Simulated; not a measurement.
# C4H2ClNO2 (SMILES O=Cc1cnc(Cl)o1): what the fields show

```xyz
10

C    -0.0073    0.3936   -2.7808
C    -0.3715    0.0972   -1.4001
C    -1.4490    0.4053   -0.6136
C    -0.1295   -0.7364    0.5508
Cl    0.6589   -1.6043    1.7633
N    -1.2742   -0.1373    0.6303
O    -0.7058    1.0421   -3.5195
O     0.4811   -0.6468   -0.6305
H     0.9763   -0.0314   -3.0990
H    -2.3287    0.9854   -0.8856
```

Geometry: PBE0-D3(BJ)/def2-SVP.

These are results of an electronic-structure code, isolated molecule in a Gaussian basis; Kohn-Sham density functional theory, functional PBE0, not measurements.

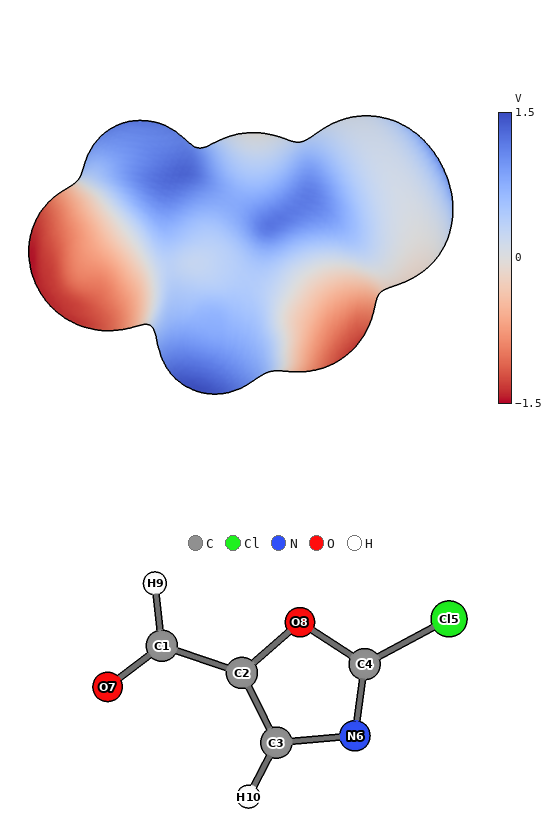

Figure 1. The electrostatic potential painted on the density surface at 0.002 e/bohr³, seen at a tilt; the colour scale runs from red (negative) to blue (positive). The bare structure is drawn below in the same view.

**Describe the electrostatic potential map.**

The most negative region (about −1.4 V, or −32 kcal/mol for a unit charge) lies over O7, the most positive (about +1.4 V, or +32 kcal/mol for a unit charge) over H10. Cl5 shows a σ-hole: about +1.3 V, or +30 kcal/mol for a unit charge at the tip opposite its bond, against about +0.1 V on its flanks. O7 is a likely acceptor of a hydrogen bond.

**What dipole moment does the calculation give?**

Its dipole moment is 1.87 D.

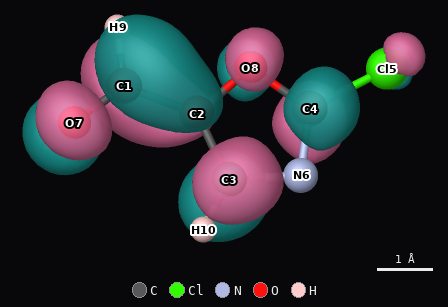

Figure 2. The LUMO at ±0.1 Å⁻³ᐟ² (teal and pink are the two phases), seen at a tilt.

**What is the character of this orbital?**

Its weight (Hirshfeld) is mainly on C1 (about 25 %), O7 (about 20 %), C3 (about 15 %), C2 (about 10 %), C4 (about 10 %) and O8 (about 5 %); it changes sign across the molecular plane (π type); π-bonding across C1–C2; π-antibonding (a node) across C1–O7, C2–C3, C2–O8 and C4–O8. Its energy is −2.49 eV.

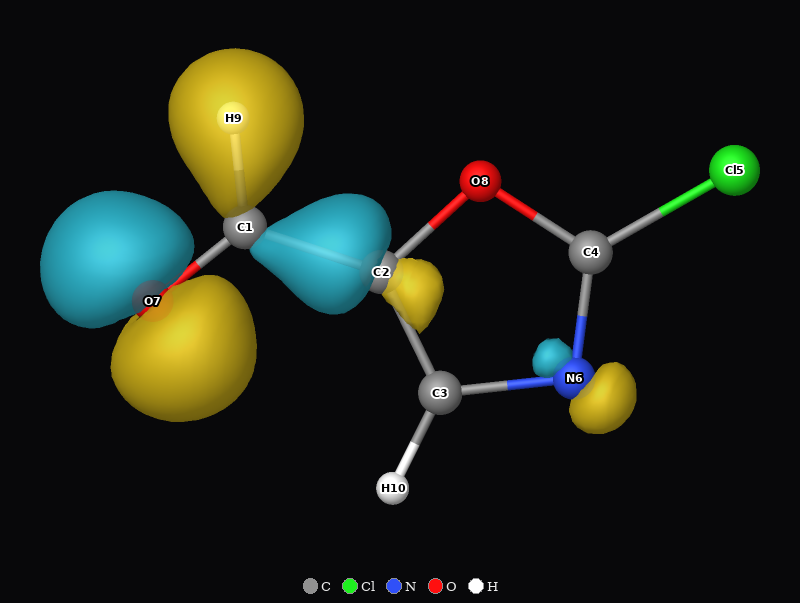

Figure 3. The HOMO−1 at ±0.15 Å⁻³ᐟ² (yellow and cyan are the two phases), seen across its widest extent.

**Where does this orbital lie, and at what energy?**

By Hirshfeld shares it lies mainly on O7 (about 60 %), C1 (about 15 %), H9 (about 10 %) and C2 (about 10 %); it is symmetric in the molecular plane (an in-plane orbital: σ, lone-pair or in-plane π type). Its energy is −8.20 eV.

Run time: the run behind this (10 atoms in its input) took 9 s of wall time on 2 threads of Arm Neoverse V2. Command: `dft run input.yaml --threads 2 --pin off --max-ram 4350MiB --events-out events.jsonl --progress --plain --runs-dir runs`. The host was shared, and the program was a development build.
